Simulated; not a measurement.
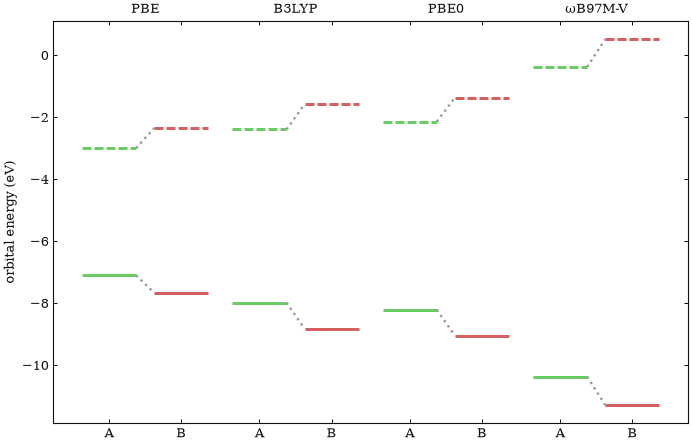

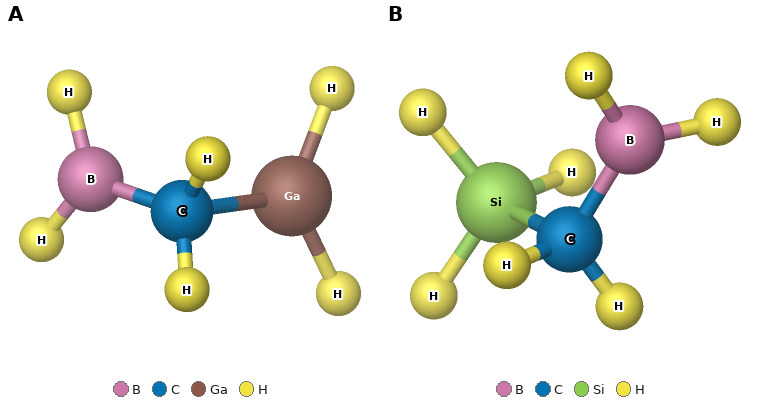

One change: A, CH₆BGa (SMILES B[CH2][GaH2]), becomes B, CH₇BSi (SMILES BC[SiH3]). GaH₂ on C is replaced by SiH₃. HOMO (solid) and LUMO (dashed) computed in def2-TZVPP at PBE0-D4/def2-TZVP geometries, both minima by their frequencies, gas phase. Empty levels above zero depend strongly on the basis.

**What does the change do to HOMO and LUMO?**

PBE: the HOMO falls by 0.57 eV, the LUMO rises by 0.65 eV, and the separation goes from 4.10 to 5.32 eV. B3LYP: the HOMO falls by 0.84 eV, the LUMO rises by 0.81 eV, and the separation goes from 5.59 to 7.24 eV. PBE0: the HOMO falls by 0.83 eV, the LUMO rises by 0.77 eV, and the separation goes from 6.07 to 7.68 eV. ωB97M-V: the HOMO falls by 0.92 eV, the LUMO rises by 0.90 eV, and the separation goes from 9.99 to 11.81 eV.

**Do the functionals agree on the effect?**

They agree on the direction for both levels; the HOMO shift lies between −0.92 and −0.57 eV and the LUMO shift between 0.65 and 0.90 eV, while the separations themselves differ by up to 6.5 eV between functionals.
